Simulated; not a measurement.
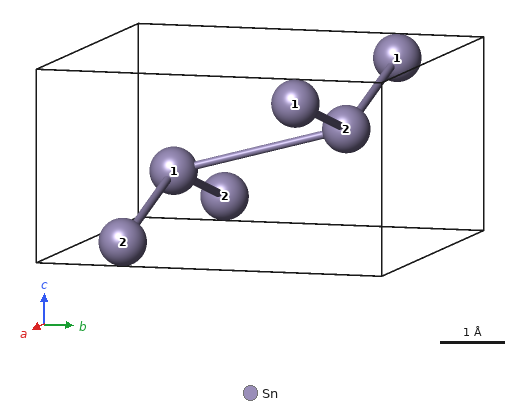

Figure 1. The structure (ball-and-stick view of the cell 2 times as large as that of the calculation, set on its symmetry axes, seen slightly off an axis; atoms are numbered from 1 in the order of the input). Near neighbours in the crystal (not all of them lie inside the picture): Sn has 6 Sn at 2.95 to 3.09 Å.

Single-point calculation, with input and output: Sn

- system: Sn (2 atoms in the cell)
- method: DFT, PBE, plane waves, norm-conserving potentials

Input file
```yaml
crystal:
  lattice:
    - [-2.8449954717, 2.8449954717, 1.5429257662]
    - [2.8449954717, -2.8449954717, 1.5429257662]
    - [2.8449954717, 2.8449954717, -1.5429257662]
  atoms:
    - { symbol: Sn, position: [-0.375, -0.125, -0.25] }
    - { symbol: Sn, position: [0.375, 0.125, 0.25] }
kpoints:
  mp_grid: { grid: [13, 13, 13], kspacing: 0.3 }
scf:
  occupations: { method: fermi_dirac, width: 0.05 }
  max_iter: 80
hamiltonian:
  xc: pbe
  pseudopotentials: { kind: nc }
output:
  forces: true
  stress: true
  eigenvalues: true
```

Launch command:
```bash
dft run input.yaml --threads 1 --pin off --max-ram 2048MiB --backend cpu --events-out ev --progress --plain --runs-dir out
```

What the program printed
```
Error: invalid value for `kpoints.mp_grid.kspacing`: mutually exclusive with `grid` — set one or the other
```

Outcome

```csv
quantity,value
outcome,refused by the program
space group (tolerance 0.01 Å),I4₁/amd (141)
hardware,"1 thread of Intel Xeon (Granite Rapids), 64 GiB of memory available, shared host"
```

Diagnosis

This input holds a deliberate fault: a mesh with a zero or a mesh and a spacing (`kpoints.mp_grid.kspacing`). The program refused the input: “invalid value for `kpoints.mp_grid.kspacing`: mutually exclusive with `grid` — set one or the other”

Timing: the run behind this (2 atoms in its input) lasted 0.03 s of wall time on one thread of Intel Xeon 6975P-C (Granite Rapids). The machine was shared, so the time is rough. The program was a development build.
